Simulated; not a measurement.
# Calculations on CH4FNO

### Relaxation

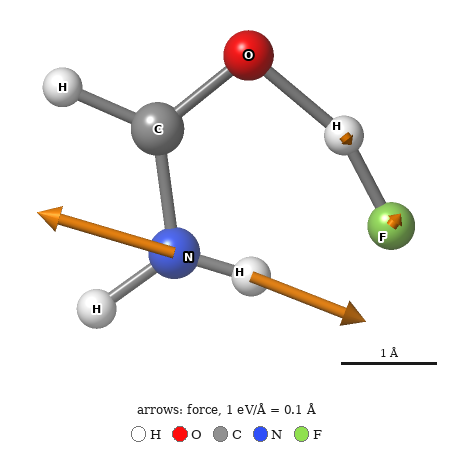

Starting geometry of CH4FNO (started from a transition state, displaced along its imaginary mode) with the computed forces as orange arrows. The picture is a ball-and-stick view, seen face on.

Computed with RKS PBE0-D4/def2-TZVP. Set-up: force threshold 0.005 eV/Å; at most 200 steps.

What follows when this structure is relaxed?

It isn't relaxed: the largest force vector, on the N atom, is 15.09 eV/Å. The final displacements have little in common with the starting forces (cosine between the two patterns 0.29). The energy falls by 133.8 kJ/mol in 9 accepted moves (11 points after the start). The largest force component goes from 12 to 0.0024 eV/Å. The line search rejected the trial steps at points 4, 7 of the run, counted from 0. The atom that moves furthest after the best rigid fit is the F atom (0.39 Å). Largest moves by element: F 0.39 Å, H 0.25 Å, N 0.16 Å, C 0.06 Å, O 0.06 Å. Near-neighbour distances that change, for instance: H–O 1.311 → 1.568 Å, H–N 0.847 → 1.013 Å, F–H 1.078 → 0.964 Å, C–O 1.238 → 1.223 Å. Bond angles that change, for instance: H–N–H 127.2° → 120.3°, H–C–N 121.1° → 114.4°, C–N–H 114.4° → 118.9°. Cost: 15 s on 2 threads of Intel Xeon 6975P-C, on a shared host.

### Relaxation

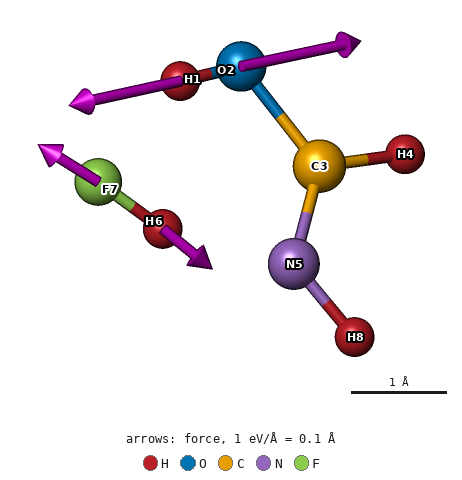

Starting geometry of CH4FNO (started from a transition state, displaced along its imaginary mode) with the computed forces as purple arrows. Style: ball-and-stick. Shown from a free direction.

These are results of RKS PBE0-D4/def2-TZVP, not measurements. Settings: force threshold 0.005 eV/Å; at most 200 steps.

### What follows when this structure is relaxed?

It isn't relaxed: the largest force vector, on O2, is 15.79 eV/Å. The final displacements follow the starting forces only in part (cosine between the two patterns 0.72). After 9 accepted moves (10 points after the start) the energy has fallen by 153.3 kJ/mol. The largest force component goes from 11 to 0.0033 eV/Å. The line search rejected the trial step at point 9 of the run, counted from 0. The largest moves after the best rigid fit, 0.13 Å, are those of O2 and F7. Largest moves by element: F 0.13 Å, O 0.13 Å, H 0.08 Å, C 0.03 Å, N 0.02 Å. Some distances before and after: H1–O2 0.806 → 0.984 Å, H6–F7 0.857 → 0.989 Å, O2–C3 1.334 → 1.314 Å, C3–N5 1.252 → 1.270 Å. Among the angles between lasting bonds that change: C3–N5–H8 119.1° → 113.9°, O2–C3–H4 114.6° → 112.3°.

### Reaction

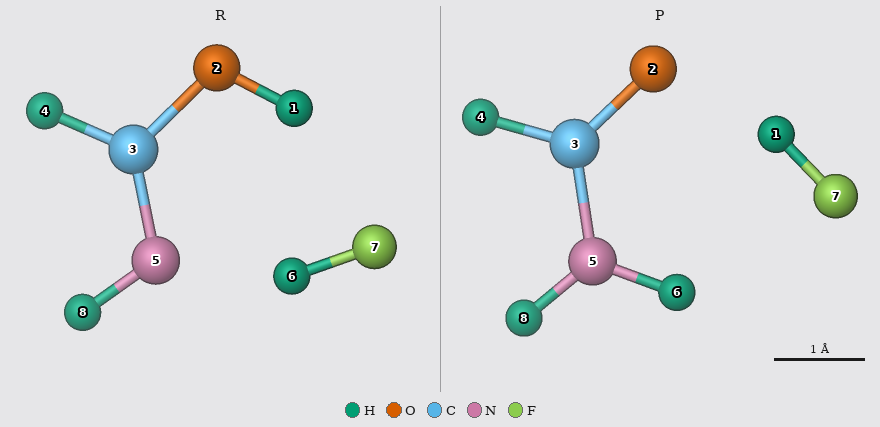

Reactant (R) and product (P) of one elementary step of CH₄FNO. A ball-and-stick model, seen face on.

Stationary points at PBE0-D4/def2-TZVP, single-point energies with CCSD(T)/CBS (def2-TZVPP where no basis is named). The energies are electronic, without zero-point or thermal terms, and both ends are the minima reached downhill from the saddle, with any fragments still in contact. CCSD(T)/CBS stands for a frozen-core estimate: MP2 correlation extrapolated from def2-TZVPP and def2-QZVPP, CCSD(T) minus MP2 from the smaller set.

R:
```xyz
8

H    -1.1630   -0.6953    0.4322
O    -0.4918   -1.3123    0.0615
C     0.5515   -0.6078   -0.3168
H     1.3395   -1.2313   -0.7402
N     0.6110    0.6550   -0.1926
H    -0.7103    1.1331    0.4498
F    -1.6119    1.0002    0.8334
H     1.4751    1.0584   -0.5274
```

P:
```xyz
8

H    -1.5165   -0.3166    0.6342
O    -0.4541   -1.3088    0.0452
C     0.5244   -0.6672   -0.3119
H     1.3960   -1.1691   -0.7579
N     0.6452    0.6572   -0.2075
H    -0.1183    1.1877    0.1940
F    -1.9528    0.4927    0.9239
H     1.4764    1.1241   -0.5201
```

Predict the saddle point between them and the barrier.

Answer. From R over the saddle to P, bonds form: H1–F7 (1.80 → 1.40 → 0.96 Å), N5–H6 (1.55 → 1.21 → 1.01 Å). Bonds break: H1–O2 (0.98 → 1.06 → 1.57 Å), H6–F7 (0.99 → 1.21 → 2.09 Å). The saddle has one imaginary mode, 865i cm⁻¹. With CCSD(T)/CBS the barrier is 5.4 kcal/mol from R and 15.1 kcal/mol from P, and P lies 9.7 kcal/mol below R.

Saddle geometry:

```xyz
8

H    -1.1971   -0.5298    0.4672
O    -0.5394   -1.2663    0.0880
C     0.4996   -0.6141   -0.2946
H     1.3067   -1.2077   -0.7229
N     0.5661    0.6665   -0.1714
H    -0.4685    1.0329    0.3307
F    -1.5650    0.7789    0.7862
H     1.3978    1.1396   -0.4834
```

The saddle point in the same view, with dashed sticks for the bonds that form or break:

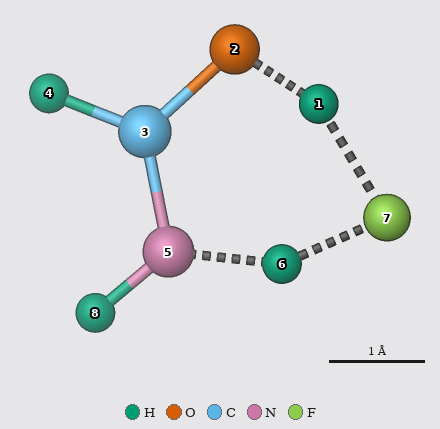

### Path

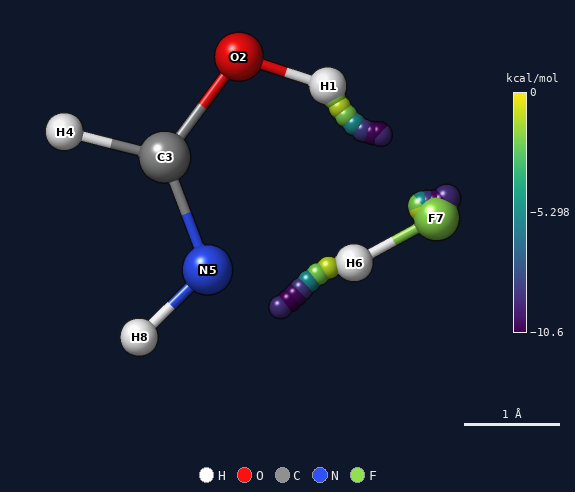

NEB run on CH₄FNO. Images are numbered from 0 (start) to 8 (end). The start is drawn whole; smaller spheres mark the moving atoms (H, F) in the later images, joined by lines and coloured by the energy of the image relative to the start. The picture is a ball-and-stick view, seen face on.

These are results of RKS PBE-D4/def2-SVP, not measurements. Settings: 7 movable images; climbing image.

Q: Describe the path and its energy.

A: Breaking: H1–O2 (0.98 → 1.57 Å), H6–F7 (0.99 → 2.09 Å). Forming: H1–F7 (1.80 → 0.96 Å), N5–H6 (1.55 → 1.01 Å). Relative to the start the highest point is image 0 at 0.0 kcal/mol and the end lies at −9.2 kcal/mol, but the profile dips to −1.7 kcal/mol at image 1 on the way, so an end point isn't at the bottom of its valley along this path. The band converged in 8 iterations. The largest component of the band force went from 2.6 to 0.031 eV/Å. The largest force component is 1.02 eV/Å at the start and 0.92 eV/Å at the end; unless such forces sit on atoms held in place, that end is no minimum, and the barrier measured from it can be far off.
